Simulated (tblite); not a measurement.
```xyz
7
charge 0, multiplicity 1
F    -0.4751    2.1251   -0.2027
C    -0.1043    0.8674   -0.0836
C     0.8242   -0.0315    0.0074
Cl    2.4311   -0.5034    0.0649
C    -0.6125   -0.5370    0.0396
H    -1.0206   -1.0403   -0.8297
H    -1.0394   -0.8753    0.9770
```

Work out the structure from the coordinates.

The molecule is C₃H₂ClF. Its SMILES string is `FC1=C(Cl)C1`. Independent rings (smallest set): 1 of 3 members. Among its groups: alkene, C–F bond, C–Cl bond. The point group is Cs.

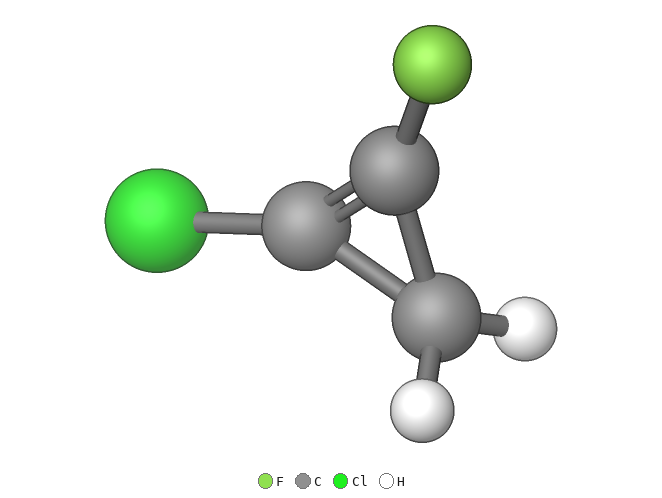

Source: calculation with tblite.
